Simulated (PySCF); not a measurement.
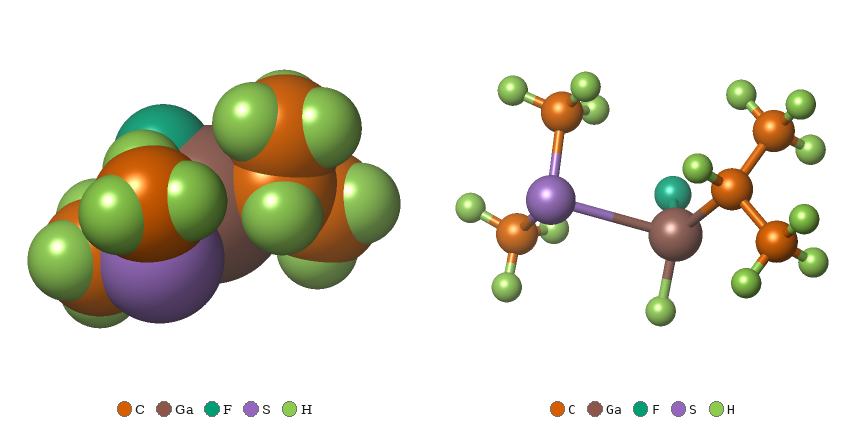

Two views of one molecule.

The geometry was computed by an optimisation with GFN2-xTB. No frequency run is at hand to confirm it as a minimum.

Question: What is the molecular formula?

Answer: C₅H₁₄FGaS, 22 atoms: 5 carbon, 14 hydrogen, 1 fluorine, 1 gallium and 1 sulfur.

Question: How many bonds of each kind are drawn?

Answer: 13 C–H, 2 C–C, 2 C–S, 1 C–Ga, 1 F–Ga, 1 Ga–S, 1 Ga–H.

Question: Write the SMILES.

Answer: C[CH](C)[Ga@H-]([F])[S+](C)C

The parts below concern this one geometry. Atoms keep their numbers from picture to picture.

Symmetry

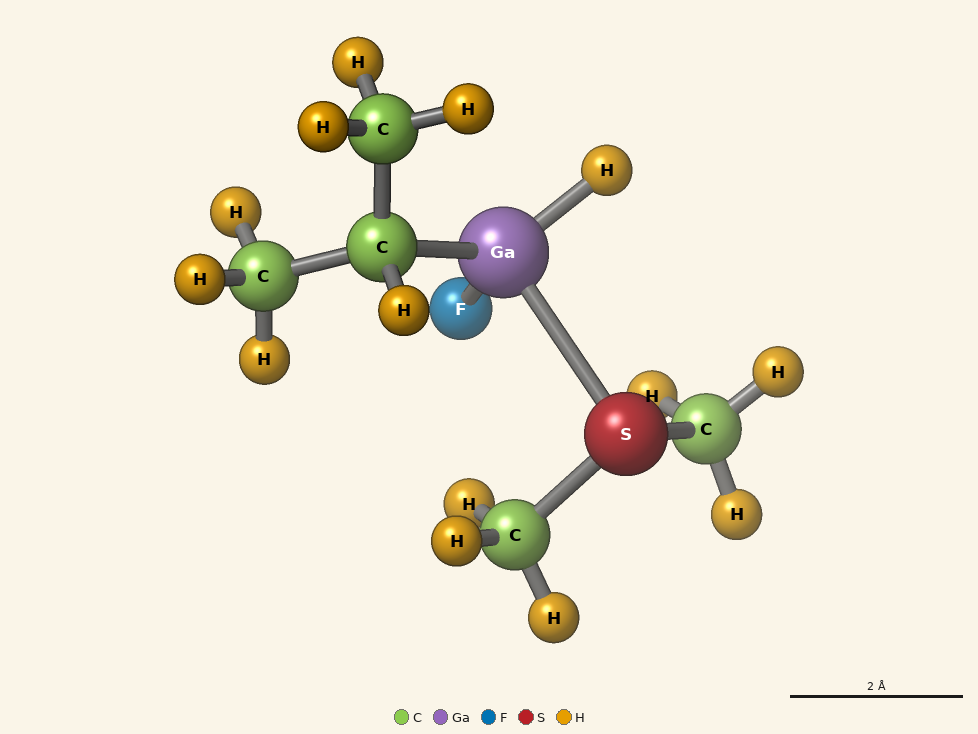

Depth is shown by fading: the farther an atom, the more it takes the colour of the background. No frequency run is at hand to confirm it as a minimum. Masses are those of the most abundant isotopes; constants are for the rigid equilibrium geometry.

Question: Classify the rotor and give the rotational constants (GHz).

Answer: An asymmetric top (C1): A = 1.81, B = 0.722, C = 0.693 GHz. Ray's parameter κ is −0.95, close to the prolate limit.

Quadrupole coupling

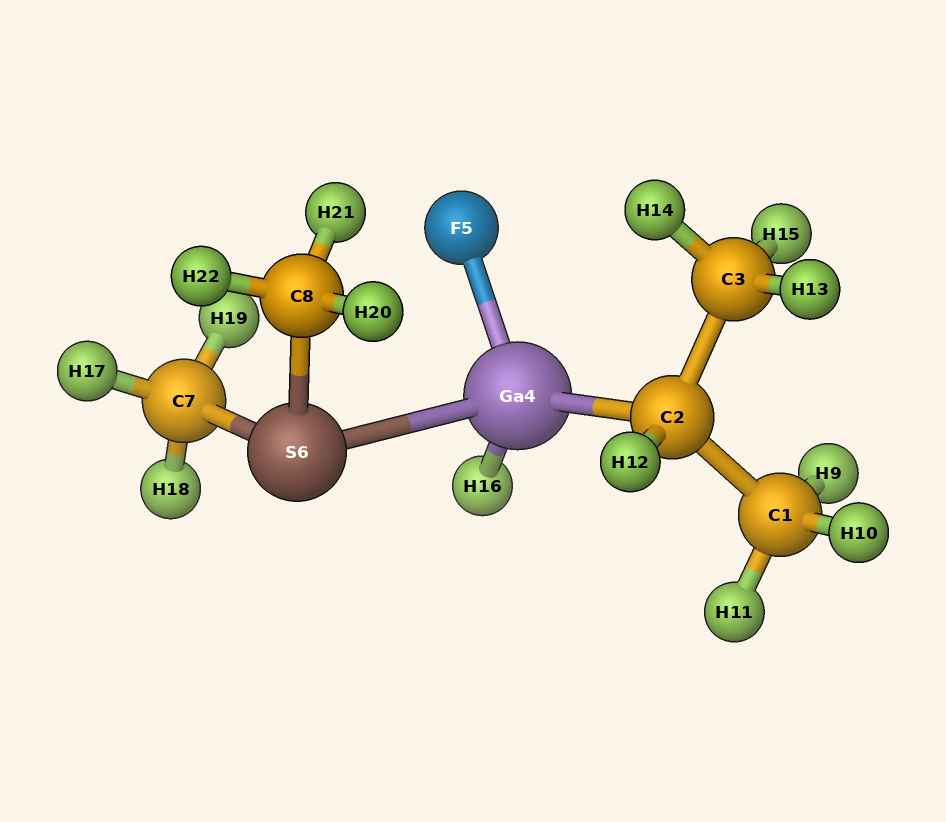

No frequency run is at hand to confirm it as a minimum. Electric field gradients from the ground-state density, PBE0/pcSseg-1 (PySCF 2.14.0), non-relativistic apart from any core potentials.

Give the largest field-gradient component, the quadrupole coupling constant and the asymmetry for 69Ga at Ga4 (Q = 171 mb), 33S at S6 (Q = −67.81 mb), 2H at H9 (Q = 2.86 mb), 2H at H10 (Q = 2.86 mb), 2H at H11 (Q = 2.86 mb), 2H at H12 (Q = 2.86 mb).

```
atom  V_zz (a.u.)  e²qQ/h (MHz)     η
 Ga4        2.390          96.0  0.83
  S6       −2.319          37.0  0.75
  H9        0.309         0.208  0.02
 H10        0.310         0.208  0.01
 H11        0.309         0.208  0.02
 H12        0.297         0.200  0.04
```

Electronic properties

No frequency run is at hand to confirm it as a minimum. Method: PBE0/pcSseg-1, gas phase (PySCF 2.14.0).

Computed properties:

- dipole moment: 3.37 D
- HOMO energy (Kohn–Sham orbital): −6.97 eV
- LUMO energy (Kohn–Sham orbital): 0.24 eV
- HOMO–LUMO gap: 7.21 eV

NMR shielding

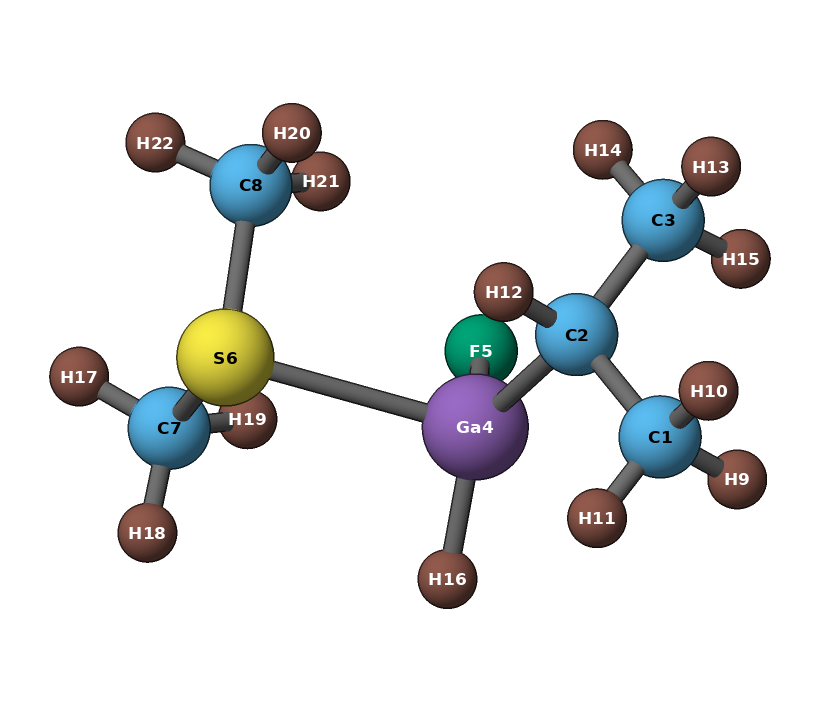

No frequency run is at hand to confirm it as a minimum. Method: GIAO PBE0/pcSseg-1 NMR shielding, non-relativistic, gas phase (PySCF 2.14.0). Principal shieldings σ11 ≤ σ22 ≤ σ33, span Ω = σ33 − σ11, skew κ = 3(σiso − σ22)/Ω.

Give the shielding tensors of the S atoms.

| atom | σ11 | σ22 | σ33 | σiso | Ω | κ |
| --- | --- | --- | --- | --- | --- | --- |
| S6 | 463.0 | 581.5 | 719.8 | 588.1 | 256.8 | 0.08 |

Shieldings and span in ppm.

The geometry is semi-empirical. Around Ga such bond lengths and angles can be off by a tenth of an ångström or more and by several degrees, and values that hang on the shape move with them.

The PBE0/pcSseg-1 NMR shielding run behind this (22 atoms in its input) took 51 s of wall time on one thread (processor not recorded).
